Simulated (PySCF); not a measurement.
# Run report: C2H5NSi, single-point calculation

- system: C2H5NSi, SMILES C[SiH2]C#N
- method: HF/def2-SVP, RHF, dispersion D3(BJ) (PySCF 2.14.0)

The geometry comes from this level: PBE0-D4/def2-TZVP.

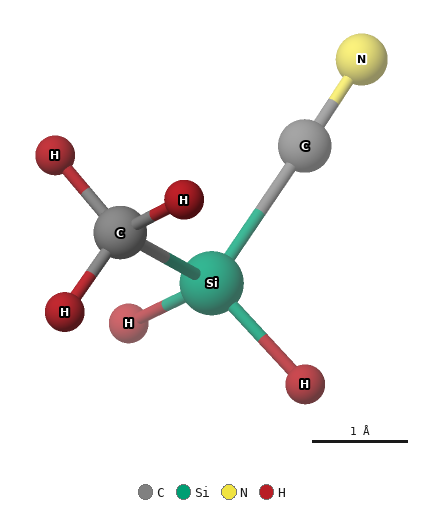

**Figure 1.** The structure as given in the input (ball-and-stick view, seen at a tilt). Bond lengths as drawn: C–H 1.09 Å, C–N 1.15 Å, C–Si 1.86 Å and H–Si 1.48 Å.

Input file (run.py):
```python
# C[SiH2]C#N
from pyscf import gto, scf

molecule = gto.Mole()
molecule.atom = 'input.xyz'
molecule.basis = 'def2-svp'
molecule.max_memory = 1860
molecule.verbose = 3
molecule.build()

hf = scf.RHF(molecule)
hf = hf.density_fit(auxbasis='cc-pvdz-jkfit')
hf.disp = 'd3bj'
hf.kernel()

energy = hf.e_tot
print(f'total energy: {energy:.8f} hartree')
```

File input.xyz:
```
9

C     -0.672000     0.931100    -0.497500
Si    -0.146800    -0.554600     0.488300
C      1.638300    -0.910100     0.129800
N      2.747300    -1.112400    -0.107600
H     -0.554100     0.746100    -1.566800
H     -0.072800     1.803400    -0.229800
H     -1.721900     1.160400    -0.300900
H     -0.893300    -1.779400     0.117000
H     -0.236400    -0.330800     1.950300
```

Launched with:
```bash
OMP_NUM_THREADS=1 python run.py
```

Log:
```
converged SCF energy = -421.898507724834
total energy: -421.89850772 hartree
```

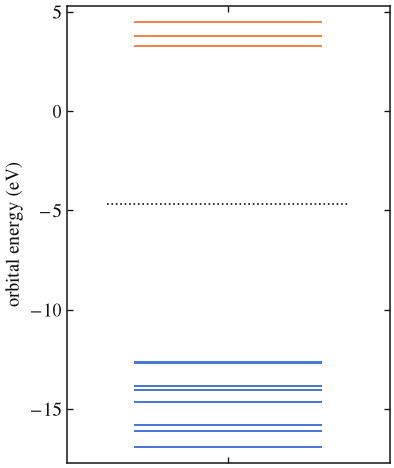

**Figure 2.** Orbital energies near the frontier; the dotted line parts filled from empty levels, and levels within 0.02 eV of each other stand side by side. Highest filled −12.63 eV, lowest empty 3.28 eV, 15.91 eV apart.

Results in brief:

| quantity | value |
| --- | --- |
| outcome | converged |
| total energy | −421.898508 hartree |
| dispersion energy | −0.052027 hartree |
| basis functions | 85 |
| HOMO | −12.63 eV |
| LUMO | 3.28 eV |
| dipole moment | 3.98 D |
| hardware | 1 thread of Intel Xeon @ 2.50GHz (Skylake/Cascade Lake), 189 GiB of memory available, shared host |
| wall time | 2.8 s |
| peak memory | 0.14 GiB |
